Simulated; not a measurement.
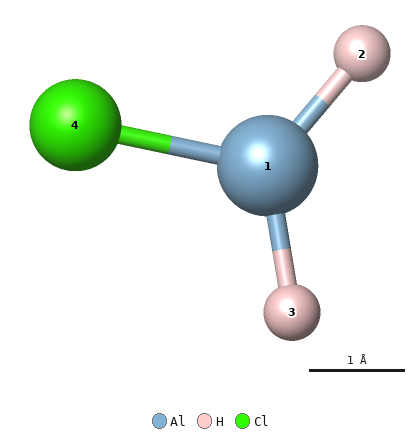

Fig. 1: The structure as given in the input (ball-and-stick view, seen at a tilt; atoms are numbered from 1 in the order of the input). Sticks mark near contacts. Bond lengths as drawn: Al–Cl 2.08 Å and Al–H 1.57 to 1.58 Å.

# AlH2Cl: molecular dynamics (part 1 of 2)

AlH2Cl, computed with RKS B3LYP/def2-TZVP.

It belongs to a series of runs on one base structure; here: dynamics from the last frame of an earlier run. Figures and captions count atoms from 1; the log counts them from 0 in places.

**Log**
```
Engine: dft, aarch64-unknown-linux-gnu
Functional definition: B3LYP
  parameter a0 = 0.2
  parameter ax = 0.72
  parameter ac = 0.81
  exchange = (1 - a0 - ax)*slater_x + ax*b88_x + a0*exact_x
  correlation = (1 - ac)*vwn_rpa_c + ac*lyp_c
610 factors; their error is unknown
mean field evaluation 1: about -19154.4415 eV, gradient 1.7e1 eV
mean field evaluation 2: about -19154.7548 eV, gradient 1.6e1 eV
mean field evaluation 4: about -19155.2418 eV, gradient 6.2e-1 eV
mean field evaluation 8: about -19155.2811 eV, gradient 5.8e-3 eV
mean field -19155.28113779 eV, -703.9435978980 hartree, gradient 2.7e-5 eV, S^2 0.000000; 0 other end points of the search recorded, 0 dependent functions left out
the calculation of the forces begins
reference -19155.28136866 eV, -703.9436063821 hartree; 16, 16 occupied and 70, 70 virtual orbitals, 610 factors
md step     0: t =     0.00 fs  T =   200.0 K  F+E_penalty+E_count = -19155.28113779 eV  E_kin = 0.051704 eV  conserved = -19155.22943379 eV  (23 SCF iters)
these checks for a lower state are left out or cut short: starts, cluster_reference, orbital_swaps, neighbouring_geometries, increment
610 factors; their error is unknown
mean field evaluation 16: about -19155.2816 eV, gradient 4.6e-5 eV
mean field -19155.28159087 eV, -703.9436145482 hartree, gradient 1.5e-5 eV, S^2 0.000000; 0 other end points of the search recorded, 0 dependent functions left out
the calculation of the forces begins
reference -19155.28182175 eV, -703.9436230331 hartree; 16, 16 occupied and 70, 70 virtual orbitals, 610 factors
md step     1: t =     0.25 fs  T =   201.8 K  F+E_penalty+E_count = -19155.28159087 eV  E_kin = 0.052157 eV  conserved = -19155.22943358 eV  (20 SCF iters)
[... from here on the SCF iterations and repeated set-up lines of each step are left out, up to the last step ...]
md step     2: t =     0.50 fs  T =   202.6 K  F+E_penalty+E_count = -19155.28181060 eV  E_kin = 0.052378 eV  conserved = -19155.22943284 eV  (21 SCF iters)
md step     3: t =     0.75 fs  T =   202.6 K  F+E_penalty+E_count = -19155.28180983 eV  E_kin = 0.052378 eV  conserved = -19155.22943160 eV  (21 SCF iters)
md step     4: t =     1.00 fs  T =   201.8 K  F+E_penalty+E_count = -19155.28160942 eV  E_kin = 0.052179 eV  conserved = -19155.22942988 eV  (20 SCF iters)
md step     5: t =     1.25 fs  T =   200.4 K  F+E_penalty+E_count = -19155.28123759 eV  E_kin = 0.051810 eV  conserved = -19155.22942776 eV  (21 SCF iters)
md step     6: t =     1.50 fs  T =   198.5 K  F+E_penalty+E_count = -19155.28072902 eV  E_kin = 0.051304 eV  conserved = -19155.22942533 eV  (20 SCF iters)
md step     7: t =     1.75 fs  T =   196.1 K  F+E_penalty+E_count = -19155.28012348 eV  E_kin = 0.050701 eV  conserved = -19155.22942264 eV  (21 SCF iters)
md step     8: t =     2.00 fs  T =   193.6 K  F+E_penalty+E_count = -19155.27946443 eV  E_kin = 0.050044 eV  conserved = -19155.22941983 eV  (21 SCF iters)
md step     9: t =     2.25 fs  T =   191.0 K  F+E_penalty+E_count = -19155.27879720 eV  E_kin = 0.049380 eV  conserved = -19155.22941701 eV  (20 SCF iters)
md step    10: t =     2.50 fs  T =   188.6 K  F+E_penalty+E_count = -19155.27816703 eV  E_kin = 0.048753 eV  conserved = -19155.22941431 eV  (20 SCF iters)
md step    11: t =     2.75 fs  T =   186.5 K  F+E_penalty+E_count = -19155.27761712 eV  E_kin = 0.048205 eV  conserved = -19155.22941186 eV  (20 SCF iters)
md step    12: t =     3.00 fs  T =   184.8 K  F+E_penalty+E_count = -19155.27718659 eV  E_kin = 0.047777 eV  conserved = -19155.22940977 eV  (20 SCF iters)
md step    13: t =     3.25 fs  T =   183.7 K  F+E_penalty+E_count = -19155.27690869 eV  E_kin = 0.047501 eV  conserved = -19155.22940816 eV  (20 SCF iters)
md step    14: t =     3.50 fs  T =   183.4 K  F+E_penalty+E_count = -19155.27680909 eV  E_kin = 0.047402 eV  conserved = -19155.22940711 eV  (20 SCF iters)
md step    15: t =     3.75 fs  T =   183.7 K  F+E_penalty+E_count = -19155.27690463 eV  E_kin = 0.047499 eV  conserved = -19155.22940667 eV  (20 SCF iters)
md step    16: t =     4.00 fs  T =   184.9 K  F+E_penalty+E_count = -19155.27720232 eV  E_kin = 0.047796 eV  conserved = -19155.22940688 eV  (21 SCF iters)
md step    17: t =     4.25 fs  T =   186.8 K  F+E_penalty+E_count = -19155.27769893 eV  E_kin = 0.048293 eV  conserved = -19155.22940773 eV  (20 SCF iters)
md step    18: t =     4.50 fs  T =   189.4 K  F+E_penalty+E_count = -19155.27838096 eV  E_kin = 0.048974 eV  conserved = -19155.22940919 eV  (21 SCF iters)
md step    19: t =     4.75 fs  T =   192.7 K  F+E_penalty+E_count = -19155.27922515 eV  E_kin = 0.049816 eV  conserved = -19155.22941121 eV  (21 SCF iters)
md step    20: t =     5.00 fs  T =   196.5 K  F+E_penalty+E_count = -19155.28019946 eV  E_kin = 0.050788 eV  conserved = -19155.22941370 eV  (21 SCF iters)
md step    21: t =     5.25 fs  T =   200.6 K  F+E_penalty+E_count = -19155.28126437 eV  E_kin = 0.051851 eV  conserved = -19155.22941654 eV  (20 SCF iters)
md step    22: t =     5.50 fs  T =   204.9 K  F+E_penalty+E_count = -19155.28237468 eV  E_kin = 0.052959 eV  conserved = -19155.22941962 eV  (23 SCF iters)
md step    23: t =     5.75 fs  T =   209.1 K  F+E_penalty+E_count = -19155.28348135 eV  E_kin = 0.054063 eV  conserved = -19155.22942280 eV  (20 SCF iters)
md step    24: t =     6.00 fs  T =   213.2 K  F+E_penalty+E_count = -19155.28453366 eV  E_kin = 0.055112 eV  conserved = -19155.22942596 eV  (20 SCF iters)
md step    25: t =     6.25 fs  T =   216.8 K  F+E_penalty+E_count = -19155.28548126 eV  E_kin = 0.056057 eV  conserved = -19155.22942895 eV  (20 SCF iters)
md step    26: t =     6.50 fs  T =   219.9 K  F+E_penalty+E_count = -19155.28627621 eV  E_kin = 0.056850 eV  conserved = -19155.22943164 eV  (21 SCF iters)
md step    27: t =     6.75 fs  T =   222.2 K  F+E_penalty+E_count = -19155.28687497 eV  E_kin = 0.057447 eV  conserved = -19155.22943397 eV  (21 SCF iters)
md step    28: t =     7.00 fs  T =   223.6 K  F+E_penalty+E_count = -19155.28723985 eV  E_kin = 0.057810 eV  conserved = -19155.22943584 eV  (20 SCF iters)
md step    29: t =     7.25 fs  T =   224.0 K  F+E_penalty+E_count = -19155.28734049 eV  E_kin = 0.057909 eV  conserved = -19155.22943719 eV  (20 SCF iters)
md step    30: t =     7.50 fs  T =   223.3 K  F+E_penalty+E_count = -19155.28715484 eV  E_kin = 0.057723 eV  conserved = -19155.22943797 eV  (20 SCF iters)
md step    31: t =     7.75 fs  T =   221.4 K  F+E_penalty+E_count = -19155.28666978 eV  E_kin = 0.057238 eV  conserved = -19155.22943817 eV  (20 SCF iters)
md step    32: t =     8.00 fs  T =   218.4 K  F+E_penalty+E_count = -19155.28588145 eV  E_kin = 0.056450 eV  conserved = -19155.22943779 eV  (20 SCF iters)
md step    33: t =     8.25 fs  T =   214.2 K  F+E_penalty+E_count = -19155.28479519 eV  E_kin = 0.055364 eV  conserved = -19155.22943685 eV  (20 SCF iters)
md step    34: t =     8.50 fs  T =   208.9 K  F+E_penalty+E_count = -19155.28342520 eV  E_kin = 0.053995 eV  conserved = -19155.22943541 eV  (21 SCF iters)
md step    35: t =     8.75 fs  T =   202.6 K  F+E_penalty+E_count = -19155.28179386 eV  E_kin = 0.052366 eV  conserved = -19155.22943350 eV  (21 SCF iters)
md step    36: t =     9.00 fs  T =   195.4 K  F+E_penalty+E_count = -19155.27993092 eV  E_kin = 0.050505 eV  conserved = -19155.22943121 eV  (21 SCF iters)
md step    37: t =     9.25 fs  T =   187.4 K  F+E_penalty+E_count = -19155.27787239 eV  E_kin = 0.048449 eV  conserved = -19155.22942862 eV  (20 SCF iters)
md step    38: t =     9.50 fs  T =   178.9 K  F+E_penalty+E_count = -19155.27565932 eV  E_kin = 0.046238 eV  conserved = -19155.22942579 eV  (21 SCF iters)
md step    39: t =     9.75 fs  T =   169.9 K  F+E_penalty+E_count = -19155.27333657 eV  E_kin = 0.043918 eV  conserved = -19155.22942280 eV  (20 SCF iters)
md step    40: t =    10.00 fs  T =   160.7 K  F+E_penalty+E_count = -19155.27095146 eV  E_kin = 0.041536 eV  conserved = -19155.22941976 eV  (20 SCF iters)
md step    41: t =    10.25 fs  T =   151.4 K  F+E_penalty+E_count = -19155.26855233 eV  E_kin = 0.039140 eV  conserved = -19155.22941672 eV  (21 SCF iters)
md step    42: t =    10.50 fs  T =   142.3 K  F+E_penalty+E_count = -19155.26618737 eV  E_kin = 0.036779 eV  conserved = -19155.22941379 eV  (20 SCF iters)
md step    43: t =    10.75 fs  T =   133.4 K  F+E_penalty+E_count = -19155.26390321 eV  E_kin = 0.034497 eV  conserved = -19155.22941103 eV  (20 SCF iters)
md step    44: t =    11.00 fs  T =   125.1 K  F+E_penalty+E_count = -19155.26174385 eV  E_kin = 0.032341 eV  conserved = -19155.22940852 eV  (20 SCF iters)
md step    45: t =    11.25 fs  T =   117.4 K  F+E_penalty+E_count = -19155.25974953 eV  E_kin = 0.030350 eV  conserved = -19155.22940629 eV  (24 SCF iters)
md step    46: t =    11.50 fs  T =   110.5 K  F+E_penalty+E_count = -19155.25795587 eV  E_kin = 0.028558 eV  conserved = -19155.22940439 eV  (19 SCF iters)
md step    47: t =    11.75 fs  T =   104.4 K  F+E_penalty+E_count = -19155.25639302 eV  E_kin = 0.026998 eV  conserved = -19155.22940288 eV  (18 SCF iters)
md step    48: t =    12.00 fs  T =    99.4 K  F+E_penalty+E_count = -19155.25508509 eV  E_kin = 0.025692 eV  conserved = -19155.22940178 eV  (18 SCF iters)
md step    49: t =    12.25 fs  T =    95.4 K  F+E_penalty+E_count = -19155.25404962 eV  E_kin = 0.024658 eV  conserved = -19155.22940110 eV  (18 SCF iters)
md step    50: t =    12.50 fs  T =    92.5 K  F+E_penalty+E_count = -19155.25329737 eV  E_kin = 0.023907 eV  conserved = -19155.22940086 eV  (19 SCF iters)
md step    51: t =    12.75 fs  T =    90.7 K  F+E_penalty+E_count = -19155.25283207 eV  E_kin = 0.023443 eV  conserved = -19155.22940105 eV  (19 SCF iters)
md step    52: t =    13.00 fs  T =    90.0 K  F+E_penalty+E_count = -19155.25265054 eV  E_kin = 0.023262 eV  conserved = -19155.22940167 eV  (19 SCF iters)
md step    53: t =    13.25 fs  T =    90.3 K  F+E_penalty+E_count = -19155.25274287 eV  E_kin = 0.023355 eV  conserved = -19155.22940269 eV  (18 SCF iters)
md step    54: t =    13.50 fs  T =    91.7 K  F+E_penalty+E_count = -19155.25309274 eV  E_kin = 0.023706 eV  conserved = -19155.22940407 eV  (18 SCF iters)
md step    55: t =    13.75 fs  T =    94.0 K  F+E_penalty+E_count = -19155.25367797 eV  E_kin = 0.024291 eV  conserved = -19155.22940579 eV  (18 SCF iters)
md step    56: t =    14.00 fs  T =    97.0 K  F+E_penalty+E_count = -19155.25447111 eV  E_kin = 0.025084 eV  conserved = -19155.22940778 eV  (18 SCF iters)
md step    57: t =    14.25 fs  T =   100.8 K  F+E_penalty+E_count = -19155.25544025 eV  E_kin = 0.026054 eV  conserved = -19155.22941001 eV  (18 SCF iters)
md step    58: t =    14.50 fs  T =   105.1 K  F+E_penalty+E_count = -19155.25654990 eV  E_kin = 0.027164 eV  conserved = -19155.22941240 eV  (19 SCF iters)
md step    59: t =    14.75 fs  T =   109.8 K  F+E_penalty+E_count = -19155.25776200 eV  E_kin = 0.028376 eV  conserved = -19155.22941491 eV  (21 SCF iters)
md step    60: t =    15.00 fs  T =   114.7 K  F+E_penalty+E_count = -19155.25903688 eV  E_kin = 0.029652 eV  conserved = -19155.22941744 eV  (21 SCF iters)
md step    61: t =    15.25 fs  T =   119.7 K  F+E_penalty+E_count = -19155.26033461 eV  E_kin = 0.030951 eV  conserved = -19155.22941992 eV  (20 SCF iters)
md step    62: t =    15.50 fs  T =   124.7 K  F+E_penalty+E_count = -19155.26161607 eV  E_kin = 0.032234 eV  conserved = -19155.22942234 eV  (21 SCF iters)
md step    63: t =    15.75 fs  T =   129.4 K  F+E_penalty+E_count = -19155.26284401 eV  E_kin = 0.033463 eV  conserved = -19155.22942451 eV  (21 SCF iters)
md step    64: t =    16.00 fs  T =   133.9 K  F+E_penalty+E_count = -19155.26398455 eV  E_kin = 0.034607 eV  conserved = -19155.22942640 eV  (21 SCF iters)
md step    65: t =    16.25 fs  T =   137.8 K  F+E_penalty+E_count = -19155.26500820 eV  E_kin = 0.035634 eV  conserved = -19155.22942796 eV  (21 SCF iters)
md step    66: t =    16.50 fs  T =   141.3 K  F+E_penalty+E_count = -19155.26589086 eV  E_kin = 0.036520 eV  conserved = -19155.22942913 eV  (20 SCF iters)
md step    67: t =    16.75 fs  T =   144.1 K  F+E_penalty+E_count = -19155.26661489 eV  E_kin = 0.037249 eV  conserved = -19155.22942986 eV  (20 SCF iters)
md step    68: t =    17.00 fs  T =   146.3 K  F+E_penalty+E_count = -19155.26716985 eV  E_kin = 0.037809 eV  conserved = -19155.22943009 eV  (20 SCF iters)
md step    69: t =    17.25 fs  T =   147.8 K  F+E_penalty+E_count = -19155.26755313 eV  E_kin = 0.038198 eV  conserved = -19155.22942982 eV  (20 SCF iters)
md step    70: t =    17.50 fs  T =   148.6 K  F+E_penalty+E_count = -19155.26777029 eV  E_kin = 0.038422 eV  conserved = -19155.22942903 eV  (24 SCF iters)
md step    71: t =    17.75 fs  T =   148.9 K  F+E_penalty+E_count = -19155.26783515 eV  E_kin = 0.038494 eV  conserved = -19155.22942774 eV  (20 SCF iters)
md step    72: t =    18.00 fs  T =   148.7 K  F+E_penalty+E_count = -19155.26776952 eV  E_kin = 0.038437 eV  conserved = -19155.22942597 eV  (21 SCF iters)
md step    73: t =    18.25 fs  T =   148.1 K  F+E_penalty+E_count = -19155.26760269 eV  E_kin = 0.038278 eV  conserved = -19155.22942379 eV  (20 SCF iters)
md step    74: t =    18.50 fs  T =   147.2 K  F+E_penalty+E_count = -19155.26737048 eV  E_kin = 0.038055 eV  conserved = -19155.22942129 eV  (20 SCF iters)
md step    75: t =    18.75 fs  T =   146.2 K  F+E_penalty+E_count = -19155.26711395 eV  E_kin = 0.037808 eV  conserved = -19155.22941853 eV  (21 SCF iters)
md step    76: t =    19.00 fs  T =   145.4 K  F+E_penalty+E_count = -19155.26687802 eV  E_kin = 0.037581 eV  conserved = -19155.22941563 eV  (21 SCF iters)
md step    77: t =    19.25 fs  T =   144.8 K  F+E_penalty+E_count = -19155.26670954 eV  E_kin = 0.037422 eV  conserved = -19155.22941272 eV  (21 SCF iters)
md step    78: t =    19.50 fs  T =   144.6 K  F+E_penalty+E_count = -19155.26665538 eV  E_kin = 0.037378 eV  conserved = -19155.22940993 eV  (21 SCF iters)
md step    79: t =    19.75 fs  T =   145.0 K  F+E_penalty+E_count = -19155.26676036 eV  E_kin = 0.037492 eV  conserved = -19155.22940740 eV  (19 SCF iters)
md step    80: t =    20.00 fs  T =   146.2 K  F+E_penalty+E_count = -19155.26706513 eV  E_kin = 0.037806 eV  conserved = -19155.22940526 eV  (19 SCF iters)
md step    81: t =    20.25 fs  T =   148.4 K  F+E_penalty+E_count = -19155.26760420 eV  E_kin = 0.038354 eV  conserved = -19155.22940359 eV  (19 SCF iters)
md step    82: t =    20.50 fs  T =   151.5 K  F+E_penalty+E_count = -19155.26840419 eV  E_kin = 0.039163 eV  conserved = -19155.22940251 eV  (19 SCF iters)
md step    83: t =    20.75 fs  T =   155.7 K  F+E_penalty+E_count = -19155.26948235 eV  E_kin = 0.040249 eV  conserved = -19155.22940210 eV  (19 SCF iters)
md step    84: t =    21.00 fs  T =   161.0 K  F+E_penalty+E_count = -19155.27084544 eV  E_kin = 0.041620 eV  conserved = -19155.22940236 eV  (19 SCF iters)
md step    85: t =    21.25 fs  T =   167.4 K  F+E_penalty+E_count = -19155.27248919 eV  E_kin = 0.043272 eV  conserved = -19155.22940332 eV  (19 SCF iters)
md step    86: t =    21.50 fs  T =   174.8 K  F+E_penalty+E_count = -19155.27439813 eV  E_kin = 0.045188 eV  conserved = -19155.22940494 eV  (20 SCF iters)
md step    87: t =    21.75 fs  T =   183.1 K  F+E_penalty+E_count = -19155.27654605 eV  E_kin = 0.047343 eV  conserved = -19155.22940720 eV  (20 SCF iters)
md step    88: t =    22.00 fs  T =   192.3 K  F+E_penalty+E_count = -19155.27889677 eV  E_kin = 0.049702 eV  conserved = -19155.22940999 eV  (21 SCF iters)
md step    89: t =    22.25 fs  T =   202.0 K  F+E_penalty+E_count = -19155.28140560 eV  E_kin = 0.052218 eV  conserved = -19155.22941321 eV  (21 SCF iters)
md step    90: t =    22.50 fs  T =   212.1 K  F+E_penalty+E_count = -19155.28402097 eV  E_kin = 0.054841 eV  conserved = -19155.22941672 eV  (21 SCF iters)
md step    91: t =    22.75 fs  T =   222.5 K  F+E_penalty+E_count = -19155.28668643 eV  E_kin = 0.057514 eV  conserved = -19155.22942040 eV  (21 SCF iters)
md step    92: t =    23.00 fs  T =   232.8 K  F+E_penalty+E_count = -19155.28934281 eV  E_kin = 0.060179 eV  conserved = -19155.22942410 eV  (20 SCF iters)
md step    93: t =    23.25 fs  T =   242.8 K  F+E_penalty+E_count = -19155.29193044 eV  E_kin = 0.062776 eV  conserved = -19155.22942768 eV  (20 SCF iters)
md step    94: t =    23.50 fs  T =   252.4 K  F+E_penalty+E_count = -19155.29439129 eV  E_kin = 0.065246 eV  conserved = -19155.22943101 eV  (23 SCF iters)
md step    95: t =    23.75 fs  T =   261.2 K  F+E_penalty+E_count = -19155.29667104 eV  E_kin = 0.067536 eV  conserved = -19155.22943398 eV  (20 SCF iters)
md step    96: t =    24.00 fs  T =   269.2 K  F+E_penalty+E_count = -19155.29872090 eV  E_kin = 0.069597 eV  conserved = -19155.22943652 eV  (20 SCF iters)
md step    97: t =    24.25 fs  T =   276.1 K  F+E_penalty+E_count = -19155.30049909 eV  E_kin = 0.071387 eV  conserved = -19155.22943857 eV  (20 SCF iters)
md step    98: t =    24.50 fs  T =   281.9 K  F+E_penalty+E_count = -19155.30197190 eV  E_kin = 0.072872 eV  conserved = -19155.22944002 eV  (20 SCF iters)
md step    99: t =    24.75 fs  T =   286.3 K  F+E_penalty+E_count = -19155.30311475 eV  E_kin = 0.074027 eV  conserved = -19155.22944087 eV  (20 SCF iters)
md step   100: t =    25.00 fs  T =   289.5 K  F+E_penalty+E_count = -19155.30391249 eV  E_kin = 0.074838 eV  conserved = -19155.22944112 eV  (21 SCF iters)
md step   101: t =    25.25 fs  T =   291.3 K  F+E_penalty+E_count = -19155.30435949 eV  E_kin = 0.075298 eV  conserved = -19155.22944079 eV  (20 SCF iters)
md step   102: t =    25.50 fs  T =   291.7 K  F+E_penalty+E_count = -19155.30445946 eV  E_kin = 0.075411 eV  conserved = -19155.22943992 eV  (20 SCF iters)
md step   103: t =    25.75 fs  T =   290.8 K  F+E_penalty+E_count = -19155.30422487 eV  E_kin = 0.075190 eV  conserved = -19155.22943855 eV  (20 SCF iters)
md step   104: t =    26.00 fs  T =   288.8 K  F+E_penalty+E_count = -19155.30367618 eV  E_kin = 0.074655 eV  conserved = -19155.22943675 eV  (20 SCF iters)
md step   105: t =    26.25 fs  T =   285.6 K  F+E_penalty+E_count = -19155.30284084 eV  E_kin = 0.073833 eV  conserved = -19155.22943460 eV  (21 SCF iters)
md step   106: t =    26.50 fs  T =   281.4 K  F+E_penalty+E_count = -19155.30175215 eV  E_kin = 0.072757 eV  conserved = -19155.22943216 eV  (20 SCF iters)
md step   107: t =    26.75 fs  T =   276.4 K  F+E_penalty+E_count = -19155.30044803 eV  E_kin = 0.071466 eV  conserved = -19155.22942952 eV  (21 SCF iters)
md step   108: t =    27.00 fs  T =   270.8 K  F+E_penalty+E_count = -19155.29896963 eV  E_kin = 0.069999 eV  conserved = -19155.22942677 eV  (21 SCF iters)
md step   109: t =    27.25 fs  T =   264.6 K  F+E_penalty+E_count = -19155.29736005 eV  E_kin = 0.068402 eV  conserved = -19155.22942399 eV  (21 SCF iters)
md step   110: t =    27.50 fs  T =   258.1 K  F+E_penalty+E_count = -19155.29566297 eV  E_kin = 0.066716 eV  conserved = -19155.22942125 eV  (20 SCF iters)
md step   111: t =    27.75 fs  T =   251.4 K  F+E_penalty+E_count = -19155.29392146 eV  E_kin = 0.064985 eV  conserved = -19155.22941865 eV  (20 SCF iters)
md step   112: t =    28.00 fs  T =   244.7 K  F+E_penalty+E_count = -19155.29217663 eV  E_kin = 0.063250 eV  conserved = -19155.22941624 eV  (20 SCF iters)
md step   113: t =    28.25 fs  T =   238.1 K  F+E_penalty+E_count = -19155.29046668 eV  E_kin = 0.061550 eV  conserved = -19155.22941408 eV  (21 SCF iters)
md step   114: t =    28.50 fs  T =   231.8 K  F+E_penalty+E_count = -19155.28882586 eV  E_kin = 0.059918 eV  conserved = -19155.22941222 eV  (20 SCF iters)
md step   115: t =    28.75 fs  T =   225.8 K  F+E_penalty+E_count = -19155.28728367 eV  E_kin = 0.058384 eV  conserved = -19155.22941071 eV  (20 SCF iters)
md step   116: t =    29.00 fs  T =   220.4 K  F+E_penalty+E_count = -19155.28586417 eV  E_kin = 0.056972 eV  conserved = -19155.22940958 eV  (20 SCF iters)
md step   117: t =    29.25 fs  T =   215.5 K  F+E_penalty+E_count = -19155.28458546 eV  E_kin = 0.055700 eV  conserved = -19155.22940884 eV  (22 SCF iters)
md step   118: t =    29.50 fs  T =   211.1 K  F+E_penalty+E_count = -19155.28345935 eV  E_kin = 0.054580 eV  conserved = -19155.22940851 eV  (21 SCF iters)
md step   119: t =    29.75 fs  T =   207.4 K  F+E_penalty+E_count = -19155.28249115 eV  E_kin = 0.053618 eV  conserved = -19155.22940859 eV  (21 SCF iters)
```

The B3LYP/def2-TZVP dynamics run behind this (4 atoms in its input) needed 3.3 min (wall time) on one thread of Arm Neoverse V2, with a peak memory of 0.13 GiB. Command: `dft run input.yaml --threads 1 --pin off --max-ram 2048MiB --backend cpu --events-out ev --progress --plain --runs-dir out`. The host was shared, and the program was a development build.
